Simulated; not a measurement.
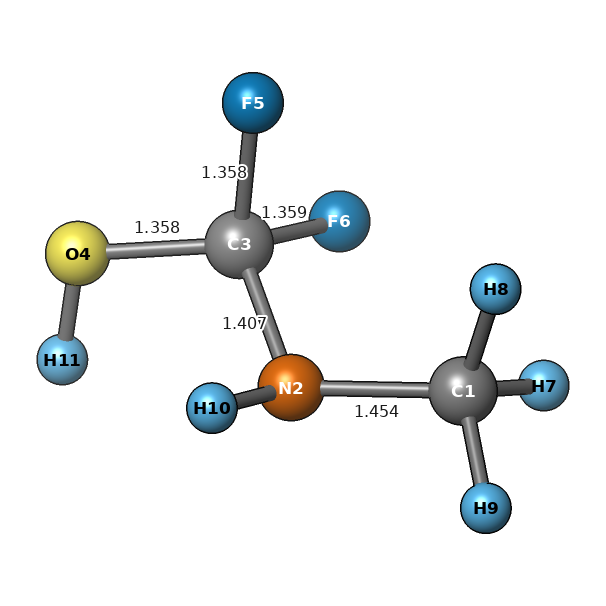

Bond lengths are marked in Å; every bond is drawn as one stick. The computed structure is the end point of a PBE0-D4/def2-TZVP optimisation.

Assign a bond order to each marked bond.

Answer. C1–N2 single; N2–C3 single; C3–O4 single; C3–F5 single; C3–F6 single.

Write the SMILES.

Answer. CNC(O)(F)F

Timing: a run of the PBE0-D4/def2-TZVP relaxation behind this (11 atoms in its input) needed 37 s of wall time on 4 threads of Arm Neoverse V1. The host was shared, so the time is rough. The program was a development build.
